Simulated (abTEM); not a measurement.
# Atom columns of CrPbO₃ along [110]: a STEM simulation

CrPbO₃, cubic, space group Pm3̄m (No. 221), with a = 3.891 Å. Multislice simulation (abTEM) with 100 keV electrons focused to a probe of 21 mrad half-angle, through 22 Å of crystal along [110], averaged over 2 snapshots of vibrating atoms. The potential is that of free atoms plus the change by bonding from a PBE density from GPAW (a 550 eV cutoff and 5 × 5 × 5 k-points). Columns that are equal by symmetry are averaged.

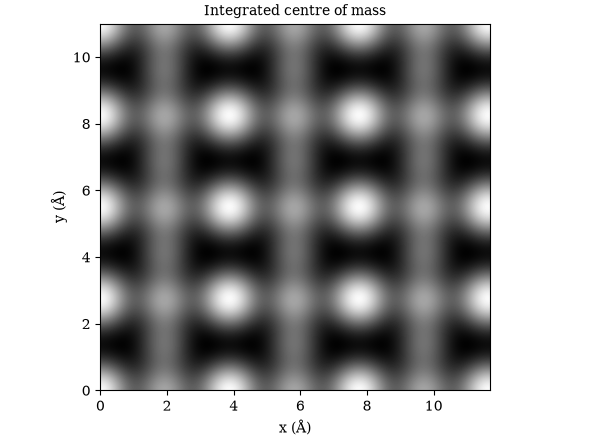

The integrated centre-of-mass signal is built from the deflection of the beam and is bright on the atoms; here the Pb/O column is the brightest and O the faintest of the columns. In the length of one repeat the Pb/O column holds two atoms and the Cr column one.

Run time: 5.6 s on 1 thread of Intel Xeon Platinum 8488C (Sapphire Rapids), shared host (abTEM, STEM image, CrPbO3).
